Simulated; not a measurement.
# N₂ on a two-dimensional sheet of Si of the honeycomb type: a line through a two-coordinate scan, part 2 of 2

How does the energy of N₂ on a two-dimensional sheet of Si of the honeycomb type (8 atoms of substrate and one adsorbate in a 2 × 2 cell) vary with distance N9-N10, at height of the N2 axis above the plane of Si1 = 1.44 Å?

DFT PBE+D3(BJ), scalar-relativistic, plane waves, PAW. The steps go on from the part before.

### 6 Grid point (2.199 Å, 1.44 Å)

Contents of input.yaml:

```yaml
crystal:
  lattice:
    - [7.6950509495, 0.0, 0.0]
    - [-3.8475254748, 6.6641096057, 0.0]
    - [0.0, 0.0, 18.4707979143]
  atoms:
    - { symbol: Si, position: [0.1666666667, 0.3333333333, 0.2420468209] }
    - { symbol: Si, position: [0.1666666667, 0.8333333333, 0.2420468209] }
    - { symbol: Si, position: [0.6666666667, 0.3333333333, 0.2420468209] }
    - { symbol: Si, position: [0.6666666667, 0.8333333333, 0.2420468209] }
    - { symbol: Si, position: [0.3333333333, 0.1666666667, 0.2165580512] }
    - { symbol: Si, position: [0.3333333333, 0.6666666667, 0.2165580512] }
    - { symbol: Si, position: [0.8333333333, 0.1666666667, 0.2165580512] }
    - { symbol: Si, position: [0.8333333333, 0.6666666667, 0.2165580512] }
    - { symbol: "N", position: [0.6675058586, 0.8324941414, 0.3200077193] }
    - { symbol: "N", position: [0.8324941414, 0.6675058586, 0.3200077193] }
basis:
  ecutwfc: 420
kpoints:
  mp_grid: { grid: [6, 6, 1] }
hamiltonian:
  xc: pbe
  pseudopotentials: { kind: paw, paw: { folder: soft_1 } }
  dispersion: d3bj
scf:
  occupations: { method: gaussian, width: 0.1 }
output:
  forces: true
  eigenvalues: true
efield:
  axis: 3
  dipole_correction: true
  ramp_width: 0.04
```

Command:

```
$ dft run input.yaml --threads 1 --pin off --max-ram 3072MiB --backend cpu --events-out ev --progress --plain --runs-dir out
```

What it wrote (excerpt; [...] marks lines left out):

```text
[...]
SCF converged after 12 iterations
Free energy (F): -5843.266616 eV
[...]
E sigma→0 (E₀):  -5843.266030 eV
Entropy (-TS):   -0.001171 eV (-0.117 meV/atom)
Fermi energy:    -3.422495 eV
Dipole field:    D = -0.101303 V/Å  (p = -0.530273 e·Å, saw-weighted, corrected)
Work function:   Φ+ = 6.4935 eV   Φ− = 4.6224 eV
Levels:          The Fermi level and band energies are counted from a zero that moves with the ramp; work functions are not
[...]
--- Forces (eV/Å), atoms counted from 1 ---
  atom   1  Si     0.05282636    -0.03049931     0.20437632
  atom   2  Si    -0.14488527    -0.35515414     0.32795530
  atom   3  Si     0.23512987     0.30305139     0.32795530
  atom   4  Si     0.44240994    -0.25542550   -14.50556920
  atom   5  Si    -0.19534727     0.11278380     0.23996581
  atom   6  Si    -0.61181305    -0.16834380    -0.13385277
  atom   7  Si    -0.16011652     0.61401755    -0.13385277
  atom   8  Si     0.03925866    -0.02266600     0.27189078
[...]
--- Band table (eV; the first three rows and the last of 13) ---
[...]
```

It took 52 s on 1 thread of Arm Neoverse V1, shared host; peak memory 0.83 GiB.

This gives gap on the mesh 0.33 eV (a mesh can miss band crossings, so it may be none); dipole along +c -0.530 e·Å per cell.

### 7 Grid point (2.585 Å, 1.44 Å)

input.yaml: that of step 6 with these lines changed.

```diff
@@ -14,4 +14,4 @@
     - { symbol: Si, position: [0.8333333333, 0.6666666667, 0.2165580512] }
-    - { symbol: "N", position: [0.6675058586, 0.8324941414, 0.3200077193] }
-    - { symbol: "N", position: [0.8324941414, 0.6675058586, 0.3200077193] }
+    - { symbol: "N", position: [0.6530253045, 0.8469746955, 0.3200077193] }
+    - { symbol: "N", position: [0.8469746955, 0.6530253045, 0.3200077193] }
 basis:
```

Command:

```
$ dft run input.yaml --threads 1 --pin off --max-ram 3072MiB --backend cpu --events-out ev --progress --plain --runs-dir out
```

What it wrote (excerpt; [...] marks lines left out):

```text
[...]
SCF converged after 12 iterations
Free energy (F): -5843.280881 eV
[...]
E sigma→0 (E₀):  -5843.277245 eV
Entropy (-TS):   -0.007271 eV (-0.727 meV/atom)
Fermi energy:    -3.543493 eV
Dipole field:    D = -0.108666 V/Å  (p = -0.568814 e·Å, saw-weighted, corrected)
Work function:   Φ+ = 6.6846 eV   Φ− = 4.6775 eV
Levels:          The Fermi level and band energies are counted from a zero that moves with the ramp; work functions are not
[...]
--- Forces (eV/Å), atoms counted from 1 ---
  atom   1  Si     0.16847292    -0.09726788     0.25765527
  atom   2  Si    -0.39046503    -0.71528313     0.60734886
  atom   3  Si     0.42422085     0.69579421     0.60734886
  atom   4  Si     1.91269707    -1.10429617   -12.74324116
  atom   5  Si    -0.38305795     0.22115861     0.27163611
  atom   6  Si    -0.45353454    -0.04345515    -0.07750626
  atom   7  Si    -0.18913401     0.41450001    -0.07750626
  atom   8  Si     0.22240879    -0.12840778     0.52582223
[...]
--- Band table (eV; the first three rows and the last of 13) ---
[...]
```

Wall time 52 s (1 thread of Arm Neoverse V1, shared host); peak memory 0.83 GiB.

From the log: work function 6.68 eV (top face), 4.68 eV (bottom face); gap on the mesh 0.16 eV, too small against the smearing to count; dipole along +c -0.569 e·Å per cell.

### 8 Grid point (3.000 Å, 1.44 Å)

input.yaml: that of step 7 with these lines changed.

```diff
@@ -14,4 +14,4 @@
     - { symbol: Si, position: [0.8333333333, 0.6666666667, 0.2165580512] }
-    - { symbol: "N", position: [0.6530253045, 0.8469746955, 0.3200077193] }
-    - { symbol: "N", position: [0.8469746955, 0.6530253045, 0.3200077193] }
+    - { symbol: "N", position: [0.637456833, 0.862543167, 0.3200077193] }
+    - { symbol: "N", position: [0.862543167, 0.637456833, 0.3200077193] }
 basis:
```

Command:

```
$ dft run input.yaml --threads 1 --pin off --max-ram 3072MiB --backend cpu --events-out ev --progress --plain --runs-dir out
```

What it wrote (excerpt; [...] marks lines left out):

```text
Warning: RAYON_NUM_THREADS=1 ignored (pool sized by the plan → 1); use --threads N
[...]
Pseudopotentials: kind: paw
Pseudopotential: Si, paw, valence charge 4, recommended cutoff 420 eV (normal), <dir>
Pseudopotential: N, paw, valence charge 5, recommended cutoff 420 eV (normal), <dir>
Functional definition: PBE
[...]
Crystal: 10 atoms, lattice volume = 947.195 Å³
Basis set: ecut = 420 eV, 18439 PW (Γ), exchange–correlation on 108×108×250 points (8 copies of the dense FFT grid, shifted against one another)
Bands: 31, of which v1, the nominal top of the filled ones, is band 21 counted from 1 (20 counted from 0)
Symmetry: 2 space group operations
Space group: Cm (ITA 8), of the structure as read, at distance tolerance 9.8e-5 Å
k-points: 13 of 36 (time reversal used)
[...]
SCF converged after 12 iterations
Free energy (F): -5843.892415 eV
[...]
E sigma→0 (E₀):  -5843.883432 eV
Entropy (-TS):   -0.017967 eV (-1.797 meV/atom)
Fermi energy:    -3.647060 eV
Dipole field:    D = -0.108065 V/Å  (p = -0.565671 e·Å, saw-weighted, corrected)
Work function:   Φ+ = 6.7836 eV   Φ− = 4.7875 eV
Levels:          The Fermi level and band energies are counted from a zero that moves with the ramp; work functions are not
[...]
--- Forces (eV/Å), atoms counted from 1 ---
  atom   1  Si     0.21998687    -0.12700948     0.29202402
  atom   2  Si    -0.49552743    -1.01409640     0.81228622
  atom   3  Si     0.63046953     0.93618754     0.81228622
  atom   4  Si     2.28820422    -1.32109533    -8.78281590
  atom   5  Si    -0.50319493     0.29051973     0.23036544
  atom   6  Si    -0.29746210     0.08222803    -0.05201835
  atom   7  Si    -0.21994262     0.21649572    -0.05201835
  atom   8  Si     0.60523412    -0.34943208     0.88845837
[...]
--- Band table (eV; the first three rows and the last of 13) ---
[...]
```

Run time: 52 s. Hardware: 1 thread of Arm Neoverse V1, shared host; peak memory 0.83 GiB.

Read from this run: work function 6.78 eV (top face), 4.79 eV (bottom face); gap on the mesh 0.10 eV, too small against the smearing to count; dipole along +c -0.566 e·Å per cell.

### 9 Variant: ecutwfc 450 eV

input.yaml: that of step 8 with these lines changed.

```diff
@@ -17,3 +17,3 @@
 basis:
-  ecutwfc: 420
+  ecutwfc: "450 eV"
 kpoints:
```

Command:

```
$ dft run input.yaml --threads 1 --pin off --max-ram 3072MiB --backend cpu --events-out ev --progress --plain --runs-dir out
```

What it wrote (excerpt; [...] marks lines left out):

```text
Warning: RAYON_NUM_THREADS=1 ignored (pool sized by the plan → 1); use --threads N
[...]
Pseudopotentials: kind: paw
Pseudopotential: Si, paw, valence charge 4, recommended cutoff 420 eV (normal), <dir>
Pseudopotential: N, paw, valence charge 5, recommended cutoff 420 eV (normal), <dir>
Functional definition: PBE
[...]
Crystal: 10 atoms, lattice volume = 947.195 Å³
Basis set: ecut = 450 eV, 20469 PW (Γ), exchange–correlation on 108×108×256 points (8 copies of the dense FFT grid, shifted against one another)
Bands: 31, of which v1, the nominal top of the filled ones, is band 21 counted from 1 (20 counted from 0)
Symmetry: 2 space group operations
Space group: Cm (ITA 8), of the structure as read, at distance tolerance 9.8e-5 Å
k-points: 13 of 36 (time reversal used)
[...]
SCF converged after 12 iterations
Free energy (F): -5843.896541 eV
[...]
E sigma→0 (E₀):  -5843.887558 eV
Entropy (-TS):   -0.017967 eV (-1.797 meV/atom)
Fermi energy:    -3.647047 eV
Dipole field:    D = -0.108064 V/Å  (p = -0.565664 e·Å, saw-weighted, corrected)
Work function:   Φ+ = 6.7836 eV   Φ− = 4.7875 eV
Levels:          The Fermi level and band energies are counted from a zero that moves with the ramp; work functions are not
[...]
--- Forces (eV/Å), atoms counted from 1 ---
  atom   1  Si     0.21999393    -0.12701356     0.29193013
  atom   2  Si    -0.49547714    -1.01404748     0.81214173
  atom   3  Si     0.63045231     0.93611953     0.81214173
  atom   4  Si     2.28820047    -1.32109316    -8.78282264
  atom   5  Si    -0.50320596     0.29052609     0.23045995
  atom   6  Si    -0.29745962     0.08225121    -0.05187657
  atom   7  Si    -0.21996145     0.21648198    -0.05187657
  atom   8  Si     0.60519084    -0.34940709     0.88832716
[...]
--- Band table (eV; the first three rows and the last of 13) ---
[...]
```

Wall time 53 s (1 thread of Arm Neoverse V1, shared host); peak memory 0.89 GiB.

| run | ending | energy change | gap (eV) | force (eV/Å) | cycles | time |
| --- | --- | --- | --- | --- | --- | --- |
| step 8 | converged | 0 | 0.10 | 9.17 | 12 | 52 s |
| variant | converged | -0.4 meV/atom | 0.10 | 9.17 | 12 | 53 s |

Changing the cutoff hardly moves the energy: -0.4 meV/atom.

### 10 The line in numbers

The summary covers parts 1 to 2.

| distance N9-N10 (Å) | step | energy (eV) | slope (eV per Å) |
| --- | --- | --- | --- |
| 1.000 | – | 2.6 | −31.2 |
| 1.100 | – | 0.6 | −11.4 |
| 1.269 | 3 | 0.0 | 1.9 |
| 1.531 | 4 | 1.3 | 6.0 |
| 1.845 | 5 | 2.9 | 4.1 |
| 2.199 | 6 | 3.8 | 1.1 |
| 2.585 | 7 | 3.8 | −1.0 |
| 3.000 | 8 | 3.2 | −1.7 |

Energies count from the lowest point of the line. Rows without a step come from runs not printed here or follow by symmetry. Slopes come from the forces (and the stress, where the cell changes), not from differences of energies.

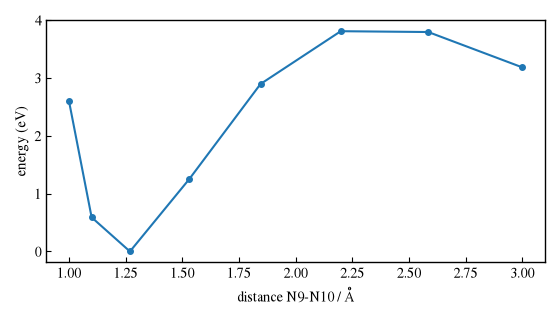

Energy along the line.

```csv
run,outcome
"step 9, run with ecutwfc 450 eV (against step 8)",-0.4 meV/atom
```

In words: Of the points computed the energy is lowest at 1.269 Å. The highest point computed, at 2.199 Å, lies 3.8 eV above the lowest. This is one cut through a surface in two coordinates; the map's lowest point lies off it. The gap on the mesh closes on part of the grid. The runs have no spin polarisation; an open-shell atom or a torn bond's fragment regains its moment more than about 2.3 Å from its partners, so points where that holds lie too high, by up to some tenths of an eV; an intact closed-shell molecule is not affected. The final runs have no spin polarisation, so a magnetic state may lie lower. Where forces pass 15 eV/Å atoms stand far too close, the PAW spheres overlap strongly and those numbers are rough.

Counted by bands, a gap of 0.02 to 0.05 eV stays open on the mesh in 2 runs that read as metallic: the smearing reaches across it.
